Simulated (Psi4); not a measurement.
**wB97X/aug-cc-pVDZ run of BBrF2 (SMILES FB(F)Br)**

What is the vertical singlet–triplet gap of BBrF2 at wB97X/aug-cc-pVDZ? 

Program for the calculation: Psi4 1.11.

2 further runs of the same task are left out: 2 set aside as unsound or not needed. Runs told in other sessions of the task aren't counted.

## 1. Starting point

BBrF2 has 4 atoms, charge 0, and is taken as a singlet. SMILES: `FB(F)Br`. Geometry: relaxed at PBE0-D4/def2-TZVP.

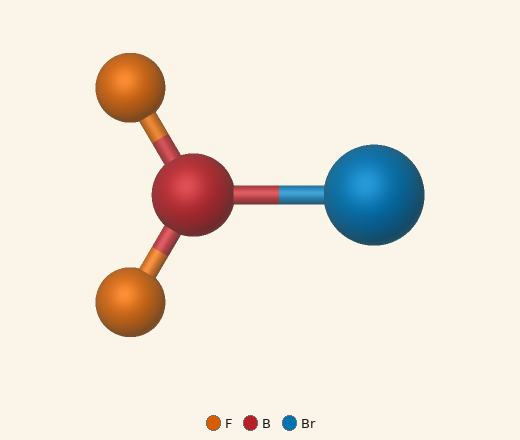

The structure, seen from a chosen angle (fluorine orange, boron red, bromine blue).

## 2. The energy at wB97X/aug-cc-pVDZ

File bbrf2.xyz:

```xyz
4
BBrF2
F     -0.215650    -1.366490    -0.109870
B     -0.127940    -0.063330    -0.022770
F     -1.212420     0.659630    -0.144250
Br     1.556010     0.770190     0.276890
```

File calc.py:

```python
import psi4

psi4.set_memory('2200 MB')
psi4.set_num_threads(1)
psi4.set_output_file('output.dat', False)

with open('bbrf2.xyz') as f:
    atoms = ''.join(f.readlines()[2:])
molecule = psi4.geometry('0 1\n' + atoms + 'symmetry c1\nno_reorient\nno_com')

psi4.set_options({
    'basis': 'aug-cc-pVDZ',
    'puream': True,
    'e_convergence': 1e-09,
    'd_convergence': 1e-08,
    'scf_type': 'pk',
    'dft_radial_points': 99,
    'dft_spherical_points': 590,
})

energy_value, wavefunction = psi4.energy("WB97X", return_wfn=True)
psi4.oeprop(wavefunction, "LOWDIN_CHARGES", "WIBERG_LOWDIN_INDICES", "QUADRUPOLE", title="WB97X")
print(f'total energy {energy_value:.8f} hartree = {energy_value * 27.211386:.5f} eV')
```

On the command line:

```sh
$ python calc.py
```

output.dat:

```text
[...]
  Running in c1 symmetry.
[...]
  Nuclear repulsion =  222.994940053662958
[...]
  Multiplicity = 1
[...]
  Nalpha       = 29
  Nbeta        = 29
[...]
    Number of basis functions: 105
[...]
   @RKS iter   1: -2798.64097503625135   -1.75344e+00   7.25902e-03 DIIS/ADIIS
[...]
   @RKS iter  11: -2798.82019512646048   -9.09495e-12   6.04770e-09 DIIS
[...]
    Orbital Energies [Eh]
    ---------------------
    Doubly Occupied:
       1A   -482.684368     2A    -62.565004     3A    -56.382004
       4A    -56.379921     5A    -56.379367     6A    -24.812725
       7A    -24.812704     8A     -8.830474     9A     -7.027454
      10A     -6.661255    11A     -6.653183    12A     -6.651276
      13A     -2.782439    14A     -2.780311    15A     -2.778869
      16A     -2.772497    17A     -2.772421    18A     -1.405026
      19A     -1.375702    20A     -0.942175    21A     -0.730366
      22A     -0.686871    23A     -0.643351    24A     -0.641996
      25A     -0.580407    26A     -0.567463    27A     -0.508776
      28A     -0.433724    29A     -0.423098
[...]
  @RKS Final Energy: -2798.82019512646048
   => Energetics <=
    Nuclear Repulsion Energy =            222.9949400536629582
    One-Electron Energy =               -4336.7646322667915229
    Two-Electron Energy =                1405.4117954447967804
    DFT Exchange-Correlation Energy =     -90.4622983581279669
    Empirical Dispersion Energy =           0.0000000000000000
    VV10 Nonlocal Energy =                  0.0000000000000000
    Total Energy =                      -2798.8201951264604759
[...]
 Multipole Moments:
 ------------------------------------------------------------------------------------
     Multipole            Electronic (a.u.)      Nuclear  (a.u.)        Total (a.u.)
 ------------------------------------------------------------------------------------
 L = 1.  Multiply by 2.5417464519 to convert [e a0] to [Debye]
 Dipole X            :        -77.3480121           77.4183377            0.0703256
 Dipole Y            :        -38.2855619           38.3203577            0.0347958
 Dipole Z            :        -13.7640105           13.7765192            0.0125087
 Magnitude           :                                                    0.0794538
 L = 2.  Multiply by 1.3450342976 to convert [e a0^2] to [Debye ang]
 Quadrupole XX       :       -376.9404645          351.6459571          -25.2945074
 Quadrupole XY       :       -133.0798765          133.6997525            0.6198759
[...]
```

The script printed:

```text
total energy -2798.82019513 hartree = -76159.77667 eV
```

Wall time 24 s (1 thread of Intel Xeon 6975P-C (Granite Rapids), shared host); peak memory 1.4 GiB.

## 3. The triplet: energy and forces at U-wB97X/aug-cc-pVDZ

File bbrf2.inp:

```
memory 2200 MB

molecule {
  0 3
  F     -0.215650    -1.366490    -0.109870
  B     -0.127940    -0.063330    -0.022770
  F     -1.212420     0.659630    -0.144250
  Br     1.556010     0.770190     0.276890
  symmetry c1
  no_reorient
  no_com
}

set reference uks
set puream true
set e_convergence 1e-09
set d_convergence 1e-08
set scf_type pk
set dft_radial_points 99
set dft_spherical_points 590
set maxiter 100

e, wfn = gradient('wb97x/aug-cc-pVDZ', return_wfn=True)
oeprop(wfn, 'MAYER_INDICES', 'LOWDIN_CHARGES', 'DIPOLE')
print_variables()
```

On the command line:

```sh
$ psi4 bbrf2.inp bbrf2.out -n 1
```

bbrf2.out:

```text
[...]
  Running in c1 symmetry.
[...]
  Nuclear repulsion =  222.994940053662958
[...]
  Multiplicity = 3
[...]
  Nalpha       = 30
  Nbeta        = 28
[...]
    Number of basis functions: 105
[...]
   @UKS iter   1: -2798.40279298865698   -1.51525e+00   6.71284e-03 ADIIS/DIIS
[...]
   @UKS iter  14: -2798.55223672525017   -4.13820e-11   9.03006e-09 DIIS
[...]
   @S^2 Observed:                2.006014295E+00
[...]
    Orbital Energies [Eh]
    ---------------------
    Alpha Occupied:
       1A   -482.798460     2A    -62.676002     3A    -56.496844
       4A    -56.490872     5A    -56.489172     6A    -24.749194
       7A    -24.749167     8A     -8.940548     9A     -6.907076
      10A     -6.778442    11A     -6.762527    12A     -6.755336
      13A     -2.897146    14A     -2.894651    15A     -2.888916
      16A     -2.877622    17A     -2.877221    18A     -1.343680
      19A     -1.315757    20A     -1.035087    21A     -0.685141
      22A     -0.633182    23A     -0.629328    24A     -0.595213
      25A     -0.554519    26A     -0.531302    27A     -0.518363
      28A     -0.509366    29A     -0.506111    30A     -0.163175
    Alpha Virtual:
[...]
  @UKS Final Energy: -2798.55223672525017
   => Energetics <=
    Nuclear Repulsion Energy =            222.9949400536629582
    One-Electron Energy =               -4334.4495324376421195
    Two-Electron Energy =                1403.3662379149163826
    DFT Exchange-Correlation Energy =     -90.4638822561868210
    Empirical Dispersion Energy =           0.0000000000000000
    VV10 Nonlocal Energy =                  0.0000000000000000
    Total Energy =                      -2798.5522367252501681
  UHF NO Occupations:
  HONO-2 :   28  A 1.9988326
  HONO-1 :   29  A 1.0000000
[...]
  -Total Gradient:
     Atom            X                  Y                   Z
    ------   -----------------  -----------------  -----------------
       1       -0.010146622869     0.073106766368     0.002626430400
       2       -0.012362724290    -0.006125796330    -0.002194428325
       3        0.051666330235    -0.052548597484     0.004757931652
       4       -0.029121355349    -0.014414667581    -0.005183595150
[...]
 Multipole Moments:
 ------------------------------------------------------------------------------------
     Multipole            Electronic (a.u.)      Nuclear  (a.u.)        Total (a.u.)
 ------------------------------------------------------------------------------------
 L = 1.  Multiply by 2.5417464519 to convert [e a0] to [Debye]
 Dipole X            :        -75.9204302           77.4183377            1.4979075
 Dipole Y            :        -37.5789389           38.3203577            0.7414188
 Dipole Z            :        -13.5099456           13.7765192            0.2665736
 Magnitude           :                                                    1.6924805
[...]
```

Wall time 85 s (1 thread of Intel Xeon 6975P-C (Granite Rapids), shared host); peak memory 1.4 GiB.

## 4. Summary of results

At wB97X/aug-cc-pVDZ:

| quantity | value |
| --- | --- |
| singlet: total energy | -2798.82020 Eh |
| singlet: dipole moment | 0.20 D |
| singlet: HOMO energy | -11.51 eV |
| singlet: LUMO energy | 1.35 eV |
| singlet: HOMO–LUMO gap | 12.87 eV |
| triplet: total energy | -2798.55224 Eh |
| triplet: dipole moment | 4.30 D |
| triplet: HOMO energy (highest over α and β) | -4.44 eV |
| triplet: ⟨S²⟩ | 2.006 |
| triplet: largest force on an atom | 3.798 eV/Å |
| vertical energy of the triplet above the singlet | 7.292 eV |

**Reading.** At this shape the triplet lies 7.29 eV (704 kJ/mol) above the singlet.
